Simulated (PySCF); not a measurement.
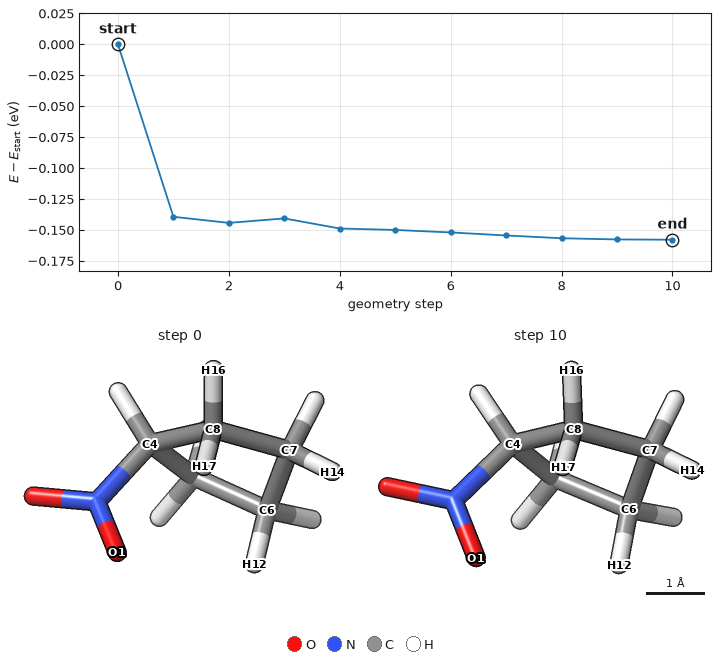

First and last geometry of a relaxation of C5H9NO2, with the history of the run. Style: stick. Shown from a free direction.

The start comes from GFN2-xTB. Its atoms were then displaced at random by about 0.01 Å.

Theory: PBE0-D3(BJ)/def2-TZVP geometry optimisation, gas phase (PySCF). 

Question: Read the history and describe the run.

Answer: It converged. The energy falls by 0.158 eV in 10 geometry steps. An O atom moves most after the best rigid fit: 0.26 Å. Largest moves by element: O 0.26 Å, H 0.08 Å, N 0.06 Å, C 0.05 Å. Near-neighbour distances that change, for instance: C–N 1.453 → 1.506 Å, N–O 1.182 → 1.211 Å, C–C 1.566 → 1.537 Å, C–H 1.073 → 1.091 Å. Among the angles between lasting bonds that change: N–C–H 108.8° → 103.7°, O–N–C 120.6° → 117.9°.

```
step  E − E(0), eV
   0        0.0000
   1       -0.1393
   2       -0.1442
   3       -0.1406
   4       -0.1487
   5       -0.1499
   6       -0.1519
   7       -0.1543
   8       -0.1566
   9       -0.1576
  10       -0.1578
```

Cost: the PBE0-D3(BJ)/def2-TZVP geometry optimisation behind this (17 atoms in its input) took 22 min on 2 threads of Intel Xeon at 2.5 GHz, with a peak memory of 2 GiB. The host was shared with other jobs.
